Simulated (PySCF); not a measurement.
**Run report: NiH2S2, EPR calculation**

NiH2S2 (Ni(SH)2), multiplicity 3, SMILES [SH][Ni][SH], computed with UKS BHandHLYP, IGLO-III on S, def2-TZVP-core on Ni, pcH-1 on H, non-relativistic, mean-field spin-orbit, GIAO (PySCF 2.14.0).

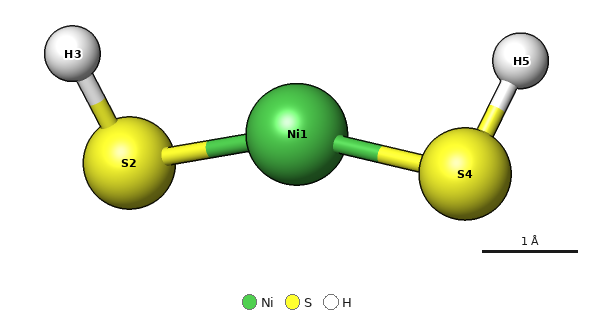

**Figure 1.** The input geometry (ball-and-stick view, seen at a tilt; atoms are numbered from 1 in the order of the input). Sticks mark near contacts.

Results in brief:

| quantity | value |
| --- | --- |
| outcome | converged |
| total energy | −2305.927885 hartree |
| ⟨S²⟩ | 2.011 |
| isotropic g | 2.3542 |
| hardware | 1 CPU thread, shared host |
| wall time | 2.1 min |
| peak memory | 0.82 GiB |

DFT tends to underestimate g shifts of metal centres. Checks after the run noted: orbitally degenerate or nearly so: second-order g, spin-orbit hyperfine and D do not apply.

The input:
```
{"job": {"kind": "epr", "xc": "BHandHLYP"}, "charge": 0, "multiplicity": 3}
Ni     0.107477    -0.177282    -0.018348
S      0.320615    -0.501451     2.100930
H      0.300411     0.816403     2.417175
S      0.224861    -0.493484    -2.144621
H     -0.878505     0.245324    -2.417257
```

The first line tells a small driver script what to run in PySCF; the rest is the geometry in Å.

Launched with:
```bash
OMP_NUM_THREADS=1 python <driver script> task.json out
```

What the program printed:
```
starts in def2-SVP, energy above the lowest (Eh): 0.00000 0.00000 0.00000 0.00001
UKS, coarse grid
  cycle   1  E = -2296.93303331  |g| = 1.09e+01
  cycle   2  E = -2255.30139973  |g| = 1.26e+01
  cycle   3  E = -2287.92308445  |g| = 7.75e+00
  cycle   4  E = -2304.72007861  |g| = 1.63e+00
  cycle   5  E = -2294.90616011  |g| = 5.67e+00
  cycle   6  E = -2305.40406698  |g| = 1.50e+00
  cycle   7  E = -2305.57295411  |g| = 1.13e+00
  cycle   8  E = -2305.76508405  |g| = 7.42e-01
  cycle   9  E = -2305.89746914  |g| = 2.63e-01
  cycle  10  E = -2305.91205401  |g| = 1.29e-01
[... 128 cycles left out ...]
  cycle  39  E = -2305.92788436  |g| = 8.38e-05
  cycle  40  E = -2305.92788439  |g| = 5.32e-05
  cycle  41  E = -2305.92788442  |g| = 6.30e-05
  cycle  42  E = -2305.92788444  |g| = 4.77e-05
  cycle  43  E = -2305.92788447  |g| = 7.37e-05
  cycle  44  E = -2305.92788450  |g| = 8.88e-05
  cycle  45  E = -2305.92788451  |g| = 7.23e-05
  cycle  46  E = -2305.92788452  |g| = 4.31e-05
  cycle  47  E = -2305.92788452  |g| = 2.23e-05
level shift removed
  cycle   1  E = -2305.92788452  |g| = 1.31e-05
E = -2305.92788452 Eh   <S^2> = 2.0107 (exact 2.0000)
g shifts (ppm)      1          2          3
  rmc         -1003      -1003      -1003
  gc             56         87         83
  oz_so      259481     369249     429584
  total      258533     368333     428663
hyperfine (MHz)  atom isotope    a_iso     a_fc   dipolar eigenvalues
    0  61Ni      40.71      40.71    -26.69     12.93     13.76
    1   33S       6.64       6.64     -5.58     -4.13      9.71
    2    1H       4.52       4.52     -3.95     -3.00      6.95
    3   33S       6.60       6.60     -5.62     -4.16      9.78
    4    1H       4.45       4.45     -4.00     -3.02      7.02
zero-field splitting (cm-1)  D = 39.6746  E = 4.4693  (spin-spin 0.5817, spin-orbit 39.1122)
```

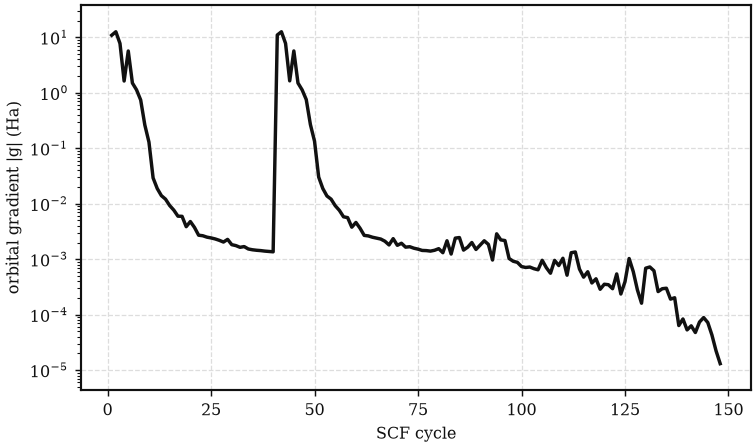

**Figure 2.** Convergence of the self-consistent field: orbital gradient |g| against the SCF cycle. All cycles printed in the log are drawn one after another.

Hardware: one thread of AMD EPYC 9R45. The machine was shared with other jobs.
